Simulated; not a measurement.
**Al4P4CO: geometry relaxation (part 1 of 3)**

Al4P4CO (slab, 10 atoms in the cell), computed with DFT PBE+D3(BJ), scalar-relativistic, plane waves, PAW, PAW set soft_1.

The run did not end well. The input holds or restrains some coordinates. Forces given for the steps count only the free coordinates.

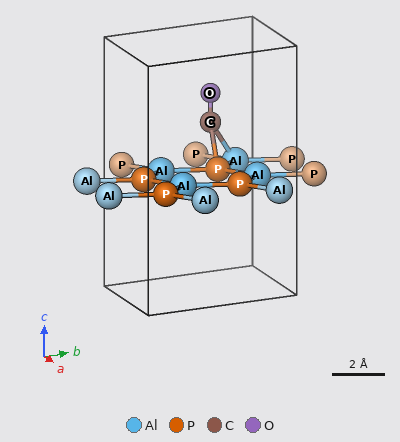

Fig. 1: The structure as given in the input (ball-and-stick view of the cell of the calculation, with the vacuum cut short, seen slightly off an axis; neighbours outside the cell are drawn fainter). An atom can appear more than once, as a periodic image.

### The input
```yaml
crystal:
  lattice:
    - [7.8526112915, -1.0e-10, 0.0]
    - [-3.9263056457, 6.8005608646, 0.0]
    - [0.0, 0.0, 16.6587508995]
  atoms:
    - { symbol: Al, position: [0.1666666667, 0.3333333333, 0.2406393447] }
    - { symbol: Al, position: [0.1666666667, 0.8333333333, 0.2406393447] }
    - { symbol: Al, position: [0.6666666667, 0.3333333333, 0.2406393447] }
    - { symbol: Al, position: [0.6666666667, 0.8333333333, 0.2406393447] }
    - { symbol: P, position: [0.3333333333, 0.1666666667, 0.2401140412] }
    - { symbol: P, position: [0.3333333333, 0.6666666667, 0.2401140412] }
    - { symbol: P, position: [0.8333333333, 0.1666666667, 0.2401140412] }
    - { symbol: P, position: [0.8333333333, 0.6666666667, 0.2401140412] }
    - { symbol: C, position: [0.1666666667, 0.6666666667, 0.3396523877] }
    - { symbol: O, position: [0.1666666667, 0.6666666667, 0.4086851746] }
basis:
  ecutwfc: 420
kpoints:
  mp_grid: { grid: [6, 6, 1] }
hamiltonian:
  xc: pbe
  pseudopotentials: { kind: paw, paw: { folder: soft_1 } }
  dispersion: d3bj
scf:
  occupations: { method: gaussian, width: 0.05 }
output:
  forces: true
  eigenvalues: true
relax:
  adjacent_minimum: "off"
  f_tol: 0.025
  max_steps: 16
  constraints: [{ sites: [0, 1, 2, 3, 4, 5, 6, 7] }, { sites: [8, 9], fix: xy }]
efield:
  axis: 3
  dipole_correction: true
  ramp_width: 0.04
```

Launch command:
```bash
dft run input.yaml --threads 1 --pin off --max-ram 3072MiB --backend cpu --events-out ev --progress --plain --runs-dir out
```

### Log
```
Engine: dft, aarch64-unknown-linux-gnu
Pseudopotentials: kind: paw
Pseudopotential: Al, paw, valence charge 3, recommended cutoff 420 eV (normal), [file]
Pseudopotential: P, paw, valence charge 5, recommended cutoff 420 eV (normal), [file]
Pseudopotential: C, paw, valence charge 4, recommended cutoff 420 eV (normal), [file]
Pseudopotential: O, paw, valence charge 6, recommended cutoff 420 eV (normal), [file]
Functional definition: PBE
  parameter kappa = 0.804
  parameter beta = 0.06672455060314922
  exchange = pbe_x(kappa = kappa, mu = beta*pi^2/3)
  correlation = pbe_c(beta = beta)
Crystal: 10 atoms, lattice volume = 889.613 Å³
Basis set: ecut = 420 eV, 17329 PW (Γ), exchange–correlation on 108×108×240 points (8 copies of the dense FFT grid, shifted against one another)
Bands: 31, of which v1, the nominal top of the filled ones, is band 21 counted from 1 (20 counted from 0)
Symmetry: 1 space group operations
Space group: P1 (ITA 1), of the structure as read, at distance tolerance 9.6e-5 Å
k-points: 20 of 36 (time reversal used)
Non-local potential: Al, projectors of the file, l = 0: 2, l = 1: 2, l = 2: 1
Non-local potential: P, projectors of the file, l = 0: 2, l = 1: 2, l = 2: 1
Non-local potential: C, projectors of the file, l = 0: 2, l = 1: 2, l = 2: 1
Non-local potential: O, projectors of the file, l = 0: 2, l = 1: 2, l = 2: 1
PAW form: soft (Blöchl's): semilocal exchange-correlation on the pseudo side does not see the compensation charge
PAW one-centre angular grid: Al, 110 points (default); XC on 64 Gauss nodes
PAW one-centre angular grid: P, 110 points (default); XC on 64 Gauss nodes
PAW one-centre angular grid: C, 110 points (default); XC on 64 Gauss nodes
PAW one-centre angular grid: O, 110 points (default); XC on 64 Gauss nodes
Initial density: superposition of atomic densities (neutral atoms: chi_scale 0, normalization atom)
Initial wavefunctions: pseudopotential atomic-orbital guess
Functional: x = pbe(κ = 0.804, μ = 0.2195149727645171), c = pbe(β = 0.06672455060314922)
SCF iter   1: F=—  HF=-5993.741602 eV  |F-HF|=—  |Δ(HF+E_count)|=         —  Δρ=3.15e-2  dr2=1.20e1  ethr=3.10e-3  p=-0.000 e·Å  D=-1.06e-8 V/Å  ΔV_dip=0.00 eV  dr2_dipole=7.33e-2  V_vac-E_F(+/−)=6.41/6.41 eV  ⟨swp⟩=9.9  Hψ=4364  notcnv=0  defer=13
efield: sawtooth ramp at fractional position 0.8044 (placed from the atoms, in the widest stretch of the axis that holds none; the zero of the levels goes with the place), width 0.0400; the density the first Hamiltonian is built on has a dipole p = -0.000 e·Å; the dipole correction subtracts the counter field D = -1.06e-8 V/Å, which shifts the + side's vacuum level by +0.00 eV against the − side's; the planar-averaged density in the ramp window peaks in size at 2.2e-7 e/Å³
preconditioner: auto → Resta (q_TF=auto, 1.640 Å⁻¹)  ε∞=1.8  [insulator: Δε(μ)=0.816 eV  Ē_g=8.796 eV  σ=0.050 eV  W_gap=1.00  n_scr=56 (ndim 8)  ℏωp=7.9 eV  f_vac=0.641  D(μ)=0.00/eV (n_scr^D=0)  ε∞_Penn≈1.8  vacuum switching on, ρ_ref=5.6e-3 e/Å³]
SCF iter   2: F=—  HF=-5990.667487 eV  |F-HF|=—  |Δ(HF+E_count)|=    3.07e0  Δρ=1.65e-2  dr2=2.63e0  ethr=3.10e-3  p=-0.290 e·Å  D=-5.90e-2 V/Å  ΔV_dip=0.98 eV  dr2_dipole=1.58e-1  V_vac-E_F(+/−)=5.42/4.44 eV  ⟨swp⟩=4.5  Hψ=1635  notcnv=0  defer=83
SCF iter   3: F=—  HF=-5990.474551 eV  |F-HF|=—  |Δ(HF+E_count)|=   1.93e-1  Δρ=1.26e-2  dr2=1.75e0  ethr=3.10e-3  p=0.092 e·Å  D=1.87e-2 V/Å  ΔV_dip=-0.31 eV  dr2_dipole=1.35e-1  V_vac-E_F(+/−)=4.57/4.88 eV  ⟨swp⟩=3.6  Hψ=1475  notcnv=0  defer=73
SCF iter   4: F=—  HF=-5990.143367 eV  |F-HF|=—  |Δ(HF+E_count)|=   3.31e-1  Δρ=3.46e-3  dr2=7.21e-2  ethr=3.10e-3  p=-0.105 e·Å  D=-2.14e-2 V/Å  ΔV_dip=0.36 eV  dr2_dipole=4.73e-4  V_vac-E_F(+/−)=4.68/4.32 eV  ⟨swp⟩=2.8  Hψ=1357  notcnv=0  defer=72
SCF iter   5: F=—  HF=-5990.139231 eV  |F-HF|=—  |Δ(HF+E_count)|=   4.14e-3  Δρ=5.46e-4  dr2=3.70e-3  ethr=1.72e-4  p=-0.105 e·Å  D=-2.13e-2 V/Å  ΔV_dip=0.35 eV  dr2_dipole=7.28e-6  V_vac-E_F(+/−)=4.62/4.26 eV  ⟨swp⟩=2.6  Hψ=1203  notcnv=0  defer=75
SCF iter   6: F=—  HF=-5990.139356 eV  |F-HF|=—  |Δ(HF+E_count)|=   1.25e-4  Δρ=2.12e-4  dr2=4.62e-4  ethr=8.81e-6  p=-0.108 e·Å  D=-2.20e-2 V/Å  ΔV_dip=0.37 eV  dr2_dipole=1.38e-5  V_vac-E_F(+/−)=4.59/4.23 eV  ⟨swp⟩=2.0  Hψ=861  notcnv=0  defer=75
SCF iter   7: F=—  HF=-5990.139569 eV  |F-HF|=—  |Δ(HF+E_count)|=   2.13e-4  Δρ=1.07e-4  dr2=1.82e-4  ethr=1.10e-6  p=-0.104 e·Å  D=-2.12e-2 V/Å  ΔV_dip=0.35 eV  dr2_dipole=1.04e-5  V_vac-E_F(+/−)=4.59/4.23 eV  ⟨swp⟩=2.2  Hψ=910  notcnv=0  defer=75
SCF iter   8: F=—  HF=-5990.139572 eV  |F-HF|=—  |Δ(HF+E_count)|=   3.52e-6  Δρ=4.17e-5  dr2=1.75e-5  ethr=4.34e-7  p=-0.106 e·Å  D=-2.16e-2 V/Å  ΔV_dip=0.36 eV  dr2_dipole=3.21e-8  V_vac-E_F(+/−)=4.58/4.22 eV  ⟨swp⟩=2.0  Hψ=967  notcnv=0  defer=75
SCF iter   9: F=-5990.139574 eV  HF=-5990.139574 eV  |F-HF|=4.24e-8  |Δ(HF+E_count)|=   2.00e-6  Δρ=1.13e-5  dr2=1.63e-6  ethr=3.72e-8  p=-0.106 e·Å  D=-2.16e-2 V/Å  ΔV_dip=0.36 eV  dr2_dipole=3.22e-8  V_vac-E_F(+/−)=4.58/4.22 eV  ⟨swp⟩=20.2  Hψ=4694  notcnv=0
SCF 1 converged in 9 iterations: F = -5990.139574 eV  dr2 = 1.63e-6
  greatest PAW one-centre occupation: 0.889 electrons in one spin orbital (limit 2), on the O atom at site 9 (counted from 0), in its partial waves of l = 0
relax step   1: F+E_penalty+E_count = -5990.13957444 eV  Δ(F+E_penalty+E_count) = +0.000e0 eV  max|allowed force component| = 2.072e0 eV/Å  Δτ_max = 0.0000 Å  (9 SCF iters, dr2 threshold 1.56e-5 eV, accepted)
Initial density: handed on by an earlier stage of this run
Initial wavefunctions: those handed on with the density
iter 1 solved again at ethr=2.05e-4 eV; its pass at ethr=3.10e-3 eV (dr2=8.63e-2 eV) is discarded
SCF iter   1: F=—  HF=-5990.270469 eV  |F-HF|=—  |Δ(HF+E_count)|=         —  Δρ=5.15e-3  dr2=9.28e-2  ethr=2.05e-4  p=-0.106 e·Å  D=-2.16e-2 V/Å  ΔV_dip=0.36 eV  dr2_dipole=1.11e-4  V_vac-E_F(+/−)=4.57/4.21 eV  ⟨swp⟩=1.9  Hψ=2594  notcnv=0  defer=78
efield: sawtooth ramp at fractional position 0.8044 (handed on by an earlier solve), width 0.0400; the density the first Hamiltonian is built on has a dipole p = -0.106 e·Å; the dipole correction subtracts the counter field D = -2.16e-2 V/Å, which shifts the + side's vacuum level by +0.36 eV against the − side's; the planar-averaged density in the ramp window peaks in size at 5.8e-7 e/Å³
preconditioner: auto → Resta (q_TF=auto, 1.640 Å⁻¹)  ε∞=1.9  [insulator: Δε(μ)=0.526 eV  Ē_g=8.103 eV  σ=0.050 eV  W_gap=1.00  n_scr=56 (ndim 8)  ℏωp=7.9 eV  f_vac=0.671  D(μ)=0.00/eV (n_scr^D=0)  ε∞_Penn≈1.9  vacuum switching on, ρ_ref=4.8e-3 e/Å³]
SCF iter   2: F=—  HF=-5990.257178 eV  |F-HF|=—  |Δ(HF+E_count)|=   1.33e-2  Δρ=2.56e-3  dr2=2.42e-2  ethr=2.05e-4  p=-0.099 e·Å  D=-2.01e-2 V/Å  ΔV_dip=0.34 eV  dr2_dipole=4.09e-4  V_vac-E_F(+/−)=4.63/4.29 eV  ⟨swp⟩=2.8  Hψ=1118  notcnv=0  defer=78
SCF iter   3: F=—  HF=-5990.255047 eV  |F-HF|=—  |Δ(HF+E_count)|=   2.13e-3  Δρ=1.24e-3  dr2=7.62e-3  ethr=5.77e-5  p=-0.117 e·Å  D=-2.37e-2 V/Å  ΔV_dip=0.39 eV  dr2_dipole=9.89e-5  V_vac-E_F(+/−)=4.63/4.24 eV  ⟨swp⟩=2.0  Hψ=1004  notcnv=0  defer=78
SCF iter   4: F=—  HF=-5990.254052 eV  |F-HF|=—  |Δ(HF+E_count)|=   9.95e-4  Δρ=2.70e-4  dr2=4.92e-4  ethr=1.81e-5  p=-0.113 e·Å  D=-2.29e-2 V/Å  ΔV_dip=0.38 eV  dr2_dipole=2.36e-5  V_vac-E_F(+/−)=4.64/4.26 eV  ⟨swp⟩=2.0  Hψ=928  notcnv=0  defer=78
SCF iter   5: F=—  HF=-5990.254006 eV  |F-HF|=—  |Δ(HF+E_count)|=   4.58e-5  Δρ=1.23e-4  dr2=1.39e-4  ethr=1.17e-6  p=-0.109 e·Å  D=-2.21e-2 V/Å  ΔV_dip=0.37 eV  dr2_dipole=9.30e-6  V_vac-E_F(+/−)=4.63/4.26 eV  ⟨swp⟩=2.0  Hψ=962  notcnv=0  defer=78
SCF iter   6: F=-5990.253983 eV  HF=-5990.253987 eV  |F-HF|=3.64e-6  |Δ(HF+E_count)|=   1.89e-5  Δρ=3.91e-5  dr2=9.38e-6  ethr=2.38e-7  p=-0.110 e·Å  D=-2.24e-2 V/Å  ΔV_dip=0.37 eV  dr2_dipole=1.18e-7  V_vac-E_F(+/−)=4.63/4.26 eV  ⟨swp⟩=14.9  Hψ=3837  notcnv=0
SCF 2 converged in 6 iterations: F = -5990.253983 eV  dr2 = 9.38e-6
[... from here on the iterations of each SCF are left out, up to the last one ...]
relax step   2: F+E_penalty+E_count = -5990.25398334 eV  Δ(F+E_penalty+E_count) = -1.144e-1 eV  max|allowed force component| = 1.180e0 eV/Å  Δτ_max = 0.0972 Å  (6 SCF iters, dr2 threshold 1.00e-4 eV, accepted)
efield: sawtooth ramp at fractional position 0.8044 (handed on by an earlier solve), width 0.0400; the density the first Hamiltonian is built on has a dipole p = -0.110 e·Å; the dipole correction subtracts the counter field D = -2.24e-2 V/Å, which shifts the + side's vacuum level by +0.37 eV against the − side's; the planar-averaged density in the ramp window peaks in size at 5.9e-7 e/Å³
preconditioner: auto → Resta (q_TF=auto, 1.640 Å⁻¹)  ε∞=1.9  [insulator: Δε(μ)=0.915 eV  Ē_g=8.086 eV  σ=0.050 eV  W_gap=1.00  n_scr=56 (ndim 8)  ℏωp=7.9 eV  f_vac=0.667  D(μ)=0.00/eV (n_scr^D=0)  ε∞_Penn≈1.9  vacuum switching on, ρ_ref=4.7e-3 e/Å³]
SCF 3 converged in 6 iterations: F = -5990.440210 eV  dr2 = 1.91e-5
relax step   3: F+E_penalty+E_count = -5990.44021047 eV  Δ(F+E_penalty+E_count) = -1.862e-1 eV  max|allowed force component| = 1.821e0 eV/Å  Δτ_max = 0.1950 Å  (6 SCF iters, dr2 threshold 8.71e-5 eV, accepted)
efield: sawtooth ramp at fractional position 0.8044 (handed on by an earlier solve), width 0.0400; the density the first Hamiltonian is built on has a dipole p = -0.071 e·Å; the dipole correction subtracts the counter field D = -1.44e-2 V/Å, which shifts the + side's vacuum level by +0.24 eV against the − side's; the planar-averaged density in the ramp window peaks in size at 6.2e-7 e/Å³
preconditioner: auto → Resta (q_TF=auto, 1.640 Å⁻¹)  ε∞=1.9  [insulator: Δε(μ)=1.286 eV  Ē_g=8.093 eV  σ=0.050 eV  W_gap=1.00  n_scr=56 (ndim 8)  ℏωp=7.9 eV  f_vac=0.663  D(μ)=0.00/eV (n_scr^D=0)  ε∞_Penn≈1.9  vacuum switching on, ρ_ref=4.8e-3 e/Å³]
SCF 4 converged in 6 iterations: F = -5990.630362 eV  dr2 = 1.14e-5
relax step   4: F+E_penalty+E_count = -5990.63036182 eV  Δ(F+E_penalty+E_count) = -1.902e-1 eV  max|allowed force component| = 1.638e0 eV/Å  Δτ_max = 0.1965 Å  (6 SCF iters, dr2 threshold 1.00e-4 eV, accepted)
efield: sawtooth ramp at fractional position 0.8044 (handed on by an earlier solve), width 0.0400; the density the first Hamiltonian is built on has a dipole p = -0.029 e·Å; the dipole correction subtracts the counter field D = -5.84e-3 V/Å, which shifts the + side's vacuum level by +0.10 eV against the − side's; the planar-averaged density in the ramp window peaks in size at 6.7e-7 e/Å³
preconditioner: auto → Resta (q_TF=auto, 1.640 Å⁻¹)  ε∞=1.9  [insulator: Δε(μ)=1.604 eV  Ē_g=8.100 eV  σ=0.050 eV  W_gap=1.00  n_scr=56 (ndim 8)  ℏωp=7.9 eV  f_vac=0.659  D(μ)=0.00/eV (n_scr^D=0)  ε∞_Penn≈1.9  vacuum switching on, ρ_ref=4.8e-3 e/Å³]
SCF 5 converged in 6 iterations: F = -5990.825564 eV  dr2 = 7.82e-6
relax step   5: F+E_penalty+E_count = -5990.82556443 eV  Δ(F+E_penalty+E_count) = -1.952e-1 eV  max|allowed force component| = 1.378e0 eV/Å  Δτ_max = 0.1984 Å  (6 SCF iters, dr2 threshold 1.00e-4 eV, accepted)
efield: sawtooth ramp at fractional position 0.8044 (handed on by an earlier solve), width 0.0400; the density the first Hamiltonian is built on has a dipole p = 0.003 e·Å; the dipole correction subtracts the counter field D = 5.68e-4 V/Å, which shifts the + side's vacuum level by -0.01 eV against the − side's; the planar-averaged density in the ramp window peaks in size at 5.3e-7 e/Å³
preconditioner: auto → Resta (q_TF=auto, 1.640 Å⁻¹)  ε∞=1.9  [insulator: Δε(μ)=1.861 eV  Ē_g=8.103 eV  σ=0.050 eV  W_gap=1.00  n_scr=56 (ndim 8)  ℏωp=7.9 eV  f_vac=0.656  D(μ)=0.00/eV (n_scr^D=0)  ε∞_Penn≈1.9  vacuum switching on, ρ_ref=4.8e-3 e/Å³]
SCF 6 converged in 6 iterations: F = -5990.996682 eV  dr2 = 7.23e-6
relax step   6: F+E_penalty+E_count = -5990.99668199 eV  Δ(F+E_penalty+E_count) = -1.711e-1 eV  max|allowed force component| = 9.566e-1 eV/Å  Δτ_max = 0.1989 Å  (6 SCF iters, dr2 threshold 1.00e-4 eV, accepted)
efield: sawtooth ramp at fractional position 0.8044 (handed on by an earlier solve), width 0.0400; the density the first Hamiltonian is built on has a dipole p = 0.023 e·Å; the dipole correction subtracts the counter field D = 4.62e-3 V/Å, which shifts the + side's vacuum level by -0.08 eV against the − side's; the planar-averaged density in the ramp window peaks in size at 5.2e-7 e/Å³
preconditioner: auto → Resta (q_TF=auto, 1.640 Å⁻¹)  ε∞=1.9  [insulator: Δε(μ)=2.033 eV  Ē_g=8.114 eV  σ=0.050 eV  W_gap=1.00  n_scr=56 (ndim 8)  ℏωp=7.9 eV  f_vac=0.653  D(μ)=0.00/eV (n_scr^D=0)  ε∞_Penn≈1.9  vacuum switching on, ρ_ref=4.8e-3 e/Å³]
SCF 7 converged in 5 iterations: F = -5991.117599 eV  dr2 = 4.88e-5
relax step   7: F+E_penalty+E_count = -5991.11759883 eV  Δ(F+E_penalty+E_count) = -1.209e-1 eV  max|allowed force component| = 3.559e-1 eV/Å  Δτ_max = 0.1957 Å  (5 SCF iters, dr2 threshold 1.00e-4 eV, accepted)
efield: sawtooth ramp at fractional position 0.8044 (handed on by an earlier solve), width 0.0400; the density the first Hamiltonian is built on has a dipole p = 0.040 e·Å; the dipole correction subtracts the counter field D = 8.04e-3 V/Å, which shifts the + side's vacuum level by -0.13 eV against the − side's; the planar-averaged density in the ramp window peaks in size at 5.4e-7 e/Å³
preconditioner: auto → Resta (q_TF=auto, 1.640 Å⁻¹)  ε∞=1.9  [insulator: Δε(μ)=2.145 eV  Ē_g=8.111 eV  σ=0.050 eV  W_gap=1.00  n_scr=56 (ndim 8)  ℏωp=7.9 eV  f_vac=0.650  D(μ)=0.00/eV (n_scr^D=0)  ε∞_Penn≈1.9  vacuum switching on, ρ_ref=4.8e-3 e/Å³]
SCF 8 converged in 6 iterations: F = -5991.199924 eV  dr2 = 1.92e-6
relax step   8: F+E_penalty+E_count = -5991.19992448 eV  Δ(F+E_penalty+E_count) = -8.233e-2 eV  max|allowed force component| = 3.146e-1 eV/Å  Δτ_max = 0.1949 Å  (6 SCF iters, dr2 threshold 1.75e-5 eV, accepted)
efield: sawtooth ramp at fractional position 0.8044 (handed on by an earlier solve), width 0.0400; the density the first Hamiltonian is built on has a dipole p = 0.043 e·Å; the dipole correction subtracts the counter field D = 8.84e-3 V/Å, which shifts the + side's vacuum level by -0.15 eV against the − side's; the planar-averaged density in the ramp window peaks in size at 4.5e-7 e/Å³
preconditioner: auto → Resta (q_TF=auto, 1.640 Å⁻¹)  ε∞=1.9  [insulator: Δε(μ)=2.231 eV  Ē_g=8.106 eV  σ=0.050 eV  W_gap=1.00  n_scr=56 (ndim 8)  ℏωp=7.9 eV  f_vac=0.647  D(μ)=0.00/eV (n_scr^D=0)  ε∞_Penn≈1.9  vacuum switching on, ρ_ref=4.8e-3 e/Å³]
SCF 9 converged in 6 iterations: F = -5991.251140 eV  dr2 = 2.84e-6
relax step   9: F+E_penalty+E_count = -5991.25114044 eV  Δ(F+E_penalty+E_count) = -5.122e-2 eV  max|allowed force component| = 1.420e-1 eV/Å  Δτ_max = 0.1950 Å  (6 SCF iters, dr2 threshold 1.37e-5 eV, accepted)
efield: sawtooth ramp at fractional position 0.8044 (handed on by an earlier solve), width 0.0400; the density the first Hamiltonian is built on has a dipole p = 0.045 e·Å; the dipole correction subtracts the counter field D = 9.22e-3 V/Å, which shifts the + side's vacuum level by -0.15 eV against the − side's; the planar-averaged density in the ramp window peaks in size at 4.8e-7 e/Å³
preconditioner: auto → Resta (q_TF=auto, 1.640 Å⁻¹)  ε∞=1.9  [insulator: Δε(μ)=2.292 eV  Ē_g=8.109 eV  σ=0.050 eV  W_gap=1.00  n_scr=56 (ndim 8)  ℏωp=7.9 eV  f_vac=0.644  D(μ)=0.00/eV (n_scr^D=0)  ε∞_Penn≈1.9  vacuum switching on, ρ_ref=4.8e-3 e/Å³]
SCF 10 converged in 7 iterations: F = -5991.279424 eV  dr2 = 1.15e-7
  greatest PAW one-centre occupation: 0.894 electrons in one spin orbital (limit 2), on the O atom at site 9 (counted from 0), in its partial waves of l = 0
relax step  10: F+E_penalty+E_count = -5991.27942395 eV  Δ(F+E_penalty+E_count) = -2.828e-2 eV  max|allowed force component| = 3.388e-1 eV/Å  Δτ_max = 0.2000 Å  (7 SCF iters, dr2 threshold 4.11e-6 eV, accepted)
iter 1 solved again at ethr=8.48e-4 eV; its pass at ethr=3.10e-3 eV (dr2=3.56e-1 eV) is discarded
```

Cost: the PBE+D3(BJ) relaxation behind this (10 atoms in its input) was stopped at its time limit after 8.7 min of wall time on one thread of Arm Neoverse V2, with a peak memory of 1 GiB. The host was shared, and the program was a development build.
